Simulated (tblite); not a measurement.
**Run report: Sb$_{30}$H$_{14}$, geometry relaxation (part 1 of 2)**

- system: Sb$_{30}$H$_{14}$
- method: GFN1-xTB geometry optimisation, gas phase (tblite 0.8.0)

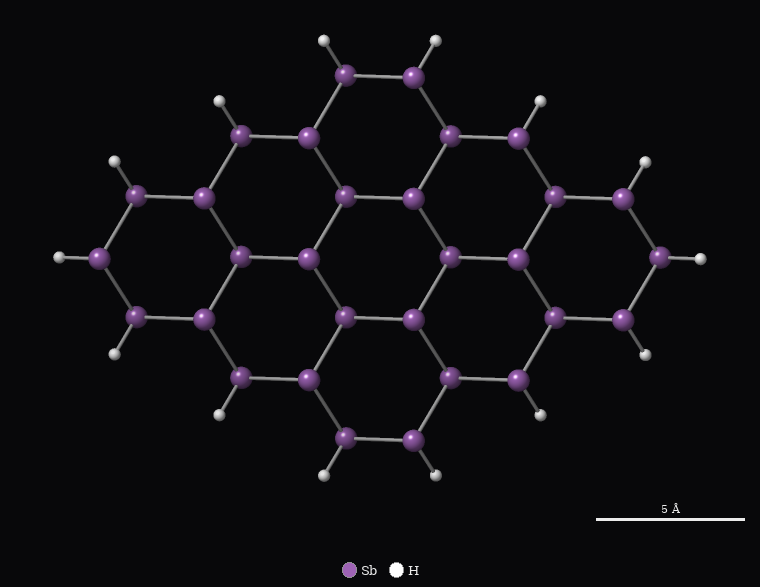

Figure 1. The input geometry (ball-and-stick view, seen on its broad side). Sticks mark near contacts. Bond lengths as drawn: H–Sb 1.71 to 1.73 Å and Sb–Sb 2.88 to 2.90 Å.

Input:
```
{"job": {"kind": "relax", "xc": "GFN1-xTB", "basis": "xTB"}, "charge": 0, "multiplicity": 1}
Sb    -2.049900     1.184500    -0.826600
Sb    -4.112800     2.375300     0.818100
Sb    -6.159200     1.184000    -0.824000
Sb    -6.165100    -1.181900     0.818800
Sb    -4.110600    -2.373900    -0.821600
Sb    -2.058100    -1.186800     0.822400
Sb     4.109700     4.747100    -0.828300
Sb     2.058200     5.934400     0.826500
Sb     0.002700     4.743300    -0.825400
Sb    -0.002800     2.371900     0.826600
Sb     2.052700     1.185100    -0.827100
Sb     4.107100     2.370700     0.825000
Sb     6.161000     1.187000    -0.820000
Sb     2.057000    -1.186900     0.822300
Sb     4.107400    -2.367600    -0.824800
Sb     6.162500    -1.185700     0.831300
Sb    -8.218800    -2.370800    -0.824100
Sb    -8.220300    -4.748800     0.824000
Sb    -6.165000    -5.929900    -0.822500
Sb    -4.106800    -4.744500     0.827700
Sb    -0.002300    -2.368900    -0.823500
Sb    -0.000900    -4.743900     0.824800
Sb     2.058200    -5.927100    -0.818400
Sb     4.105400    -4.749700     0.823500
Sb    -2.054300     5.934300     0.825900
Sb    -4.115700     4.744500    -0.822500
Sb     8.219900     4.747700    -0.825700
Sb     6.163800     5.932300     0.826200
Sb     8.219800     2.373100     0.823000
Sb    -2.053700    -5.931300    -0.821600
H     -7.383700     1.893000     0.155900
H      2.052900     7.345100    -0.156800
H      7.386300    -1.892300    -0.158900
H     -9.440000    -1.667900     0.160700
H     -9.440900    -5.449600    -0.160300
H     -6.163900    -7.341600     0.154100
H      2.054000    -7.343700     0.152900
H      5.333400    -5.448900    -0.159600
H     -2.053700     7.339900    -0.157100
H     -5.337300     5.454800     0.158200
H      9.442000     5.449100     0.160800
H      6.170300     7.338200    -0.153300
H      9.447000     1.667600    -0.160600
H     -2.052200    -7.344300     0.155200
```

The first line tells a small driver script what to run in tblite; the rest is the geometry in Å.

Run on 4 CPU threads, shared host.

Launched with:
```bash
OMP_NUM_THREADS=4 python <driver script> task.json out
```

Log:
```
step      E/eV     max force
  0   -2279.71600    1.906
  1   -2280.85835    1.448
  2   -2282.23478    0.310
  3   -2282.27129    0.174
  4   -2282.28146    0.142
  5   -2282.33774    0.279
  6   -2282.36338    0.316
  7   -2282.43713    0.323
  8   -2282.49398    0.240
  9   -2282.52754    0.173
 10   -2282.53545    0.124
 11   -2282.54298    0.133
 12   -2282.55991    0.170
 13   -2282.58696    0.235
 14   -2282.61884    0.268
 15   -2282.64132    0.221
 16   -2282.65197    0.141
 17   -2282.65646    0.095
 18   -2282.65921    0.088
 19   -2282.66130    0.081
 20   -2282.66377    0.098
 21   -2282.66813    0.104
 22   -2282.67518    0.095
 23   -2282.68241    0.082
 24   -2282.68587    0.046
 25   -2282.68679    0.030
 26   -2282.68712    0.029
 27   -2282.68758    0.034
 28   -2282.68838    0.054
 29   -2282.68965    0.081
 30   -2282.69150    0.101
 31   -2282.69373    0.097
 32   -2282.69566    0.062
 33   -2282.69671    0.043
 34   -2282.69715    0.042
 35   -2282.69753    0.041
 36   -2282.69819    0.043
 37   -2282.69937    0.049
 38   -2282.70110    0.053
 39   -2282.70270    0.053
 40   -2282.70354    0.036
 41   -2282.70382    0.022
 42   -2282.70397    0.018
```

Trajectory as extended XYZ (Å, eV, eV/Å), 11 of the 24 frames kept, from step=0 to step=42:
```
44
Properties=species:S:1:pos:R:3:forces:R:3 step=0 energy=-2279.71600
Sb   -2.0499    1.1845   -0.8266   -0.0170   0.0160   1.8150
Sb   -4.1128    2.3753    0.8181    0.0250  -0.0080  -1.8170
Sb   -6.1592    1.1840   -0.8240    0.5110  -0.2840   1.3930
Sb   -6.1651   -1.1819    0.8188   -0.0180  -0.0220  -1.7990
Sb   -4.1106   -2.3739   -0.8216    0.0210   0.0070   1.7710
Sb   -2.0581   -1.1868    0.8224    0.0010   0.0070  -1.7880
Sb    4.1097    4.7471   -0.8283    0.0040   0.0160   1.9020
Sb    2.0582    5.9344    0.8265   -0.0150  -0.6640  -1.4730
Sb    0.0027    4.7433   -0.8254   -0.0170   0.0510   1.9050
Sb   -0.0028    2.3719    0.8266    0.0180  -0.0150  -1.8280
Sb    2.0527    1.1851   -0.8271    0.0060   0.0160   1.8390
Sb    4.1071    2.3707    0.8250   -0.0360   0.0200  -1.8200
Sb    6.1610    1.1870   -0.8200    0.0390  -0.0300   1.8500
Sb    2.0570   -1.1869    0.8223   -0.0420   0.0180  -1.7920
Sb    4.1074   -2.3676   -0.8248    0.0520  -0.0650   1.8810
Sb    6.1625   -1.1857    0.8313   -0.5260   0.2950  -1.5100
Sb   -8.2188   -2.3708   -0.8241    0.5800  -0.3870   1.4520
Sb   -8.2203   -4.7488    0.8240    0.6210   0.3910  -1.4840
Sb   -6.1650   -5.9299   -0.8225    0.0040   0.7150   1.4320
Sb   -4.1068   -4.7445    0.8277   -0.0200  -0.0390  -1.8590
Sb   -0.0023   -2.3689   -0.8235    0.0180  -0.0060   1.8020
Sb   -0.0009   -4.7439    0.8248    0.0110  -0.0190  -1.8460
Sb    2.0582   -5.9271   -0.8184   -0.0200   0.6690   1.4010
Sb    4.1054   -4.7497    0.8235   -0.5400   0.3790  -1.4640
Sb   -2.0543    5.9343    0.8259   -0.0280  -0.7540  -1.4890
Sb   -4.1157    4.7445   -0.8225    0.6310  -0.2720   1.4660
Sb    8.2199    4.7477   -0.8257   -0.6150  -0.3590   1.5230
Sb    6.1638    5.9323    0.8262    0.0230  -0.7560  -1.4430
Sb    8.2198    2.3731    0.8230   -0.5580   0.3570  -1.4800
Sb   -2.0537   -5.9313   -0.8216   -0.0020   0.6580   1.4160
H    -7.3837    1.8930    0.1559    0.1680  -0.1030  -0.1880
H     2.0529    7.3451   -0.1568    0.0050  -0.1820   0.1790
H     7.3863   -1.8923   -0.1589   -0.2000   0.1180   0.2200
H    -9.4400   -1.6679    0.1607    0.1460  -0.0970  -0.1540
H    -9.4409   -5.4496   -0.1603    0.1150   0.0640   0.1380
H    -6.1639   -7.3416    0.1541   -0.0130   0.1530  -0.1340
H     2.0540   -7.3437    0.1529   -0.0070   0.1520  -0.1440
H     5.3334   -5.4489   -0.1596   -0.1580   0.0920   0.1750
H    -2.0537    7.3399   -0.1571    0.0060  -0.1260   0.1380
H    -5.3373    5.4548    0.1582    0.1440  -0.0980  -0.1640
H     9.4420    5.4491    0.1608   -0.1320  -0.0740  -0.1590
H     6.1703    7.3382   -0.1533    0.0070  -0.1230   0.1200
H     9.4470    1.6676   -0.1606   -0.1860   0.1150   0.1780
H    -2.0522   -7.3443    0.1552   -0.0040   0.1700  -0.1620
44
Properties=species:S:1:pos:R:3:forces:R:3 step=2 energy=-2282.23478
Sb   -2.0512    1.1855   -0.7195   -0.0140   0.0000  -0.1840
Sb   -4.1105    2.3742    0.7111    0.0580  -0.0480   0.2140
Sb   -6.1256    1.1653   -0.7445    0.0920  -0.0540  -0.2850
Sb   -6.1656   -1.1836    0.7129    0.0620  -0.0180   0.2100
Sb   -4.1092   -2.3734   -0.7172    0.0060   0.0020  -0.1710
Sb   -2.0579   -1.1862    0.7173    0.0110   0.0090   0.2070
Sb    4.1098    4.7474   -0.7158   -0.0210  -0.0650  -0.2050
Sb    2.0571    5.8908    0.7417   -0.0100  -0.1120   0.2770
Sb    0.0017    4.7460   -0.7127    0.0090  -0.0560  -0.2070
Sb   -0.0015    2.3709    0.7188    0.0130  -0.0060   0.1890
Sb    2.0530    1.1862   -0.7187   -0.0070   0.0010  -0.2030
Sb    4.1046    2.3721    0.7175   -0.0090   0.0070   0.1690
Sb    6.1630    1.1851   -0.7109   -0.0500   0.0060  -0.2140
Sb    2.0541   -1.1856    0.7170   -0.0160   0.0090   0.1970
Sb    4.1104   -2.3716   -0.7136   -0.0340   0.0220  -0.2070
Sb    6.1274   -1.1661    0.7445   -0.1130   0.0620   0.2830
Sb   -8.1808   -2.3959   -0.7402    0.1010  -0.0240  -0.2630
Sb   -8.1798   -4.7231    0.7377    0.0840   0.0610   0.2520
Sb   -6.1643   -5.8836   -0.7398    0.0440   0.0880  -0.2650
Sb   -4.1079   -4.7465    0.7178    0.0170   0.0530   0.2000
Sb   -0.0011   -2.3694   -0.7173   -0.0010  -0.0020  -0.1850
Sb   -0.0003   -4.7444    0.7158   -0.0080   0.0590   0.2070
Sb    2.0563   -5.8837   -0.7380   -0.0510   0.0920  -0.2790
Sb    4.0703   -4.7242    0.7392   -0.0650   0.1050   0.2770
Sb   -2.0559    5.8853    0.7395    0.0280  -0.0990   0.2570
Sb   -4.0743    4.7265   -0.7380    0.0850  -0.0760  -0.2750
Sb    8.1795    4.7240   -0.7372   -0.0920  -0.0610  -0.2620
Sb    6.1650    5.8834    0.7427   -0.0320  -0.0820   0.2620
Sb    8.1829    2.3962    0.7377   -0.1110   0.0210   0.2820
Sb   -2.0538   -5.8884   -0.7403   -0.0020   0.1040  -0.2720
H    -7.3739    1.8869    0.1471    0.0390  -0.0250   0.1240
H     2.0532    7.3343   -0.1486    0.0040  -0.0560  -0.1240
H     7.3747   -1.8854   -0.1484   -0.0300   0.0200  -0.1320
H    -9.4313   -1.6738    0.1539    0.0590  -0.0400   0.1230
H    -9.4340   -5.4458   -0.1545    0.0610   0.0330  -0.1280
H    -6.1648   -7.3322    0.1485   -0.0060   0.0810   0.1200
H     2.0535   -7.3345    0.1466   -0.0060   0.0740   0.1220
H     5.3241   -5.4434   -0.1516   -0.0490   0.0330  -0.1270
H    -2.0533    7.3323   -0.1512    0.0060  -0.0710  -0.1170
H    -5.3287    5.4488    0.1510    0.0570  -0.0410   0.1290
H     9.4342    5.4448    0.1539   -0.0530  -0.0280   0.1330
H     6.1707    7.3306   -0.1484    0.0000  -0.0820  -0.1150
H     9.4358    1.6746   -0.1526   -0.0600   0.0370  -0.1330
H    -2.0525   -7.3342    0.1479   -0.0020   0.0640   0.1190
44
Properties=species:S:1:pos:R:3:forces:R:3 step=5 energy=-2282.33774
Sb   -2.0522    1.1849   -0.7276    0.0550  -0.0320  -0.0170
Sb   -4.1013    2.3661    0.7223   -0.0050  -0.0230  -0.0200
Sb   -6.1065    1.1545   -0.7686   -0.0460   0.0310   0.1250
Sb   -6.1554   -1.1861    0.7239    0.0350   0.0200  -0.0200
Sb   -4.1067   -2.3722   -0.7241    0.0530   0.0300  -0.0190
Sb   -2.0558   -1.1847    0.7292    0.0120   0.0030   0.0040
Sb    4.1060    4.7374   -0.7249   -0.0270  -0.0110  -0.0020
Sb    2.0554    5.8673    0.7642   -0.0010   0.0700  -0.0940
Sb    0.0034    4.7370   -0.7223    0.0220  -0.0490  -0.0030
Sb    0.0007    2.3687    0.7275   -0.0060  -0.0420   0.0120
Sb    2.0518    1.1863   -0.7295   -0.0070  -0.0140  -0.0180
Sb    4.1020    2.3724    0.7236   -0.0300  -0.0450   0.0280
Sb    6.1548    1.1856   -0.7220   -0.0450   0.0040   0.0110
Sb    2.0506   -1.1834    0.7271   -0.0160   0.0210   0.0000
Sb    4.1048   -2.3674   -0.7233   -0.0470   0.0720   0.0040
Sb    6.1057   -1.1542    0.7671    0.0750  -0.0460  -0.1060
Sb   -8.1587   -2.4025   -0.7606   -0.0270   0.0910   0.0860
Sb   -8.1595   -4.7096    0.7551   -0.0330  -0.0440  -0.1060
Sb   -6.1567   -5.8623   -0.7608    0.0330  -0.0550   0.0860
Sb   -4.1048   -4.7380    0.7268    0.0310   0.0320   0.0000
Sb   -0.0012   -2.3686   -0.7257   -0.0120   0.0490  -0.0140
Sb   -0.0020   -4.7349    0.7258   -0.0280   0.0300  -0.0080
Sb    2.0484   -5.8616   -0.7605    0.0050  -0.0250   0.1290
Sb    4.0542   -4.7043    0.7605    0.0290  -0.0460  -0.1250
Sb   -2.0514    5.8617    0.7583    0.0300   0.0540  -0.0890
Sb   -4.0547    4.7111   -0.7595   -0.0680  -0.0220   0.1110
Sb    8.1586    4.7106   -0.7554    0.0520   0.0290   0.1140
Sb    6.1593    5.8624    0.7630   -0.0490   0.0520  -0.0850
Sb    8.1598    2.4021    0.7605    0.0340  -0.0840  -0.0960
Sb   -2.0539   -5.8659   -0.7627    0.0090  -0.0570   0.0940
H    -7.3590    1.8777    0.1618    0.2180  -0.1270  -0.0810
H     2.0539    7.3156   -0.1634    0.0020  -0.2550   0.0770
H     7.3604   -1.8766   -0.1636   -0.2280   0.1330   0.0890
H    -9.4139   -1.6849    0.1694    0.2100  -0.1130  -0.0630
H    -9.4165   -5.4361   -0.1710    0.2140   0.1230   0.0560
H    -6.1657   -7.3106    0.1640    0.0080   0.2340  -0.0550
H     2.0523   -7.3136    0.1621   -0.0120   0.2470  -0.0620
H     5.3078   -5.4330   -0.1672   -0.2140   0.1370   0.0720
H    -2.0520    7.3123   -0.1659    0.0110  -0.2420   0.0620
H    -5.3112    5.4371    0.1670    0.2210  -0.1380  -0.0680
H     9.4176    5.4357    0.1708   -0.2210  -0.1260  -0.0630
H     6.1706    7.3093   -0.1633   -0.0120  -0.2290   0.0550
H     9.4174    1.6853   -0.1692   -0.2230   0.1170   0.0670
H    -2.0529   -7.3145    0.1624   -0.0010   0.2470  -0.0710
44
Properties=species:S:1:pos:R:3:forces:R:3 step=7 energy=-2282.43713
Sb   -2.0483    1.1804   -0.7252    0.1290  -0.0740  -0.1130
Sb   -4.0850    2.3490    0.7216   -0.0480  -0.0160   0.0400
Sb   -6.0702    1.1344   -0.7854   -0.1350   0.0870   0.2140
Sb   -6.1334   -1.1889    0.7230    0.0250   0.0540   0.0410
Sb   -4.0960   -2.3668   -0.7203    0.1100   0.0630  -0.1370
Sb   -2.0507   -1.1814    0.7325    0.0180   0.0010   0.0580
Sb    4.0962    4.7184   -0.7219   -0.0400   0.0210  -0.0910
Sb    2.0520    5.8236    0.7802    0.0090   0.1990  -0.1500
Sb    0.0088    4.7161   -0.7200    0.0420  -0.0600  -0.0880
Sb    0.0041    2.3600    0.7255   -0.0200  -0.0890   0.1000
Sb    2.0490    1.1852   -0.7318   -0.0140  -0.0330  -0.0890
Sb    4.0933    2.3684    0.7190   -0.0690  -0.1010   0.1580
Sb    6.1356    1.1866   -0.7215   -0.0540   0.0000  -0.0560
Sb    2.0418   -1.1768    0.7270   -0.0270   0.0430   0.0670
Sb    4.0904   -2.3529   -0.7209   -0.0690   0.1280  -0.0770
Sb    6.0672   -1.1336    0.7818    0.1930  -0.1110  -0.1610
Sb   -8.1141   -2.4097   -0.7739   -0.1250   0.2060   0.1160
Sb   -8.1185   -4.6847    0.7607   -0.1370  -0.1330  -0.1290
Sb   -6.1394   -5.8207   -0.7755    0.0470  -0.1890   0.1250
Sb   -4.0961   -4.7200    0.7237    0.0510   0.0280   0.0870
Sb   -0.0025   -2.3618   -0.7238   -0.0250   0.1110  -0.1030
Sb   -0.0080   -4.7146    0.7237   -0.0530   0.0280   0.0670
Sb    2.0342   -5.8159   -0.7738    0.0310  -0.1260   0.2100
Sb    4.0213   -4.6683    0.7715    0.1050  -0.1470  -0.1870
Sb   -2.0403    5.8153    0.7679    0.0500   0.1820  -0.1190
Sb   -4.0183    4.6776   -0.7721   -0.1960   0.0040   0.1730
Sb    8.1182    4.6848   -0.7610    0.1670   0.1050   0.1420
Sb    6.1441    5.8205    0.7762   -0.0900   0.1850  -0.1190
Sb    8.1144    2.4083    0.7770    0.1390  -0.1880  -0.1460
Sb   -2.0530   -5.8227   -0.7794    0.0180  -0.1760   0.1550
H    -7.3089    1.8477    0.1786    0.2240  -0.1250  -0.1650
H     2.0553    7.2547   -0.1810   -0.0050  -0.2570   0.1610
H     7.3100   -1.8464   -0.1805   -0.2370   0.1320   0.1760
H    -9.3604   -1.7166    0.1900    0.2040  -0.0760  -0.1420
H    -9.3626   -5.4058   -0.1942    0.2170   0.1260   0.1310
H    -6.1667   -7.2472    0.1854    0.0370   0.2070  -0.1350
H     2.0488   -7.2499    0.1828   -0.0200   0.2450  -0.1420
H     5.2558   -5.3997   -0.1868   -0.2110   0.1480   0.1520
H    -2.0484    7.2512   -0.1852    0.0190  -0.2400   0.1360
H    -5.2564    5.4013    0.1879    0.2170  -0.1440  -0.1520
H     9.3644    5.4060    0.1940   -0.2280  -0.1330  -0.1410
H     6.1690    7.2471   -0.1838   -0.0380  -0.2030   0.1310
H     9.3602    1.7172   -0.1913   -0.2130   0.0790   0.1550
H    -2.0539   -7.2529    0.1803    0.0030   0.2420  -0.1520
44
Properties=species:S:1:pos:R:3:forces:R:3 step=10 energy=-2282.53545
Sb   -2.0334    1.1695   -0.7344    0.0770  -0.0550  -0.0360
Sb   -4.0715    2.3296    0.7270    0.0490  -0.0690   0.0230
Sb   -6.0435    1.1206   -0.7883    0.0460  -0.0160   0.0330
Sb   -6.1086   -1.1875    0.7284    0.0730   0.0070   0.0260
Sb   -4.0759   -2.3557   -0.7306    0.0860   0.0520  -0.0680
Sb   -2.0439   -1.1779    0.7425    0.0230   0.0100   0.0110
Sb    4.0830    4.6999   -0.7287   -0.0390  -0.0640  -0.0270
Sb    2.0494    5.7944    0.7871   -0.0010  -0.0410  -0.0290
Sb    0.0178    4.6897   -0.7275    0.0350  -0.0870  -0.0270
Sb    0.0061    2.3433    0.7339    0.0030  -0.0790   0.0330
Sb    2.0447    1.1812   -0.7431   -0.0230  -0.0210  -0.0140
Sb    4.0779    2.3560    0.7301   -0.0850  -0.0560   0.0710
Sb    6.1114    1.1875   -0.7282   -0.0820   0.0020  -0.0250
Sb    2.0302   -1.1662    0.7348   -0.0530   0.0500   0.0260
Sb    4.0701   -2.3279   -0.7273   -0.0660   0.0820  -0.0270
Sb    6.0426   -1.1209    0.7869   -0.0400   0.0190  -0.0220
Sb   -8.0786   -2.4001   -0.7810    0.0500   0.0750   0.0140
Sb   -8.0877   -4.6697    0.7593    0.0400   0.0210  -0.0200
Sb   -6.1172   -5.7939   -0.7831    0.0850   0.0050   0.0180
Sb   -4.0830   -4.6990    0.7304    0.0410   0.0710   0.0300
Sb   -0.0058   -2.3452   -0.7325   -0.0130   0.0860  -0.0350
Sb   -0.0186   -4.6907    0.7298   -0.0370   0.0910   0.0260
Sb    2.0215   -5.7794   -0.7736   -0.0470   0.0520   0.0350
Sb    3.9963   -4.6420    0.7710   -0.0250   0.0660  -0.0260
Sb   -2.0246    5.7821    0.7709    0.0620  -0.0510  -0.0270
Sb   -3.9968    4.6435   -0.7740    0.0140  -0.0770   0.0360
Sb    8.0901    4.6668   -0.7588   -0.0440  -0.0170   0.0200
Sb    6.1206    5.7931    0.7828   -0.0960  -0.0050  -0.0170
Sb    8.0790    2.3992    0.7848   -0.0510  -0.0710  -0.0230
Sb   -2.0507   -5.7925   -0.7864    0.0090   0.0400   0.0300
H    -7.2462    1.8110    0.1838   -0.0440   0.0360  -0.0100
H     2.0561    7.1796   -0.1872   -0.0130   0.0570   0.0130
H     7.2462   -1.8093   -0.1851    0.0440  -0.0400   0.0090
H    -9.2957   -1.7502    0.2004   -0.0440   0.0970  -0.0100
H    -9.2962   -5.3682   -0.2083   -0.0270  -0.0150  -0.0060
H    -6.1635   -7.1737    0.1971    0.0610  -0.0880  -0.0130
H     2.0435   -7.1725    0.1934   -0.0210  -0.0430  -0.0050
H     5.1922   -5.3574   -0.1958    0.0470  -0.0010   0.0000
H    -2.0431    7.1764   -0.1949    0.0210   0.0390   0.0020
H    -5.1896    5.3567    0.1980   -0.0510   0.0030  -0.0070
H     9.2979    5.3685    0.2074    0.0270   0.0130   0.0070
H     6.1635    7.1749   -0.1949   -0.0570   0.0850   0.0110
H     9.2916    1.7509   -0.2021    0.0540  -0.1020   0.0140
H    -2.0544   -7.1781    0.1872    0.0100  -0.0600  -0.0140
```

Cost: the GFN1-xTB geometry optimisation behind this (44 atoms in its input) took 12 s on 4 threads of Arm Neoverse N1, with a peak memory of 0.17 GiB. The machine was shared with other jobs.
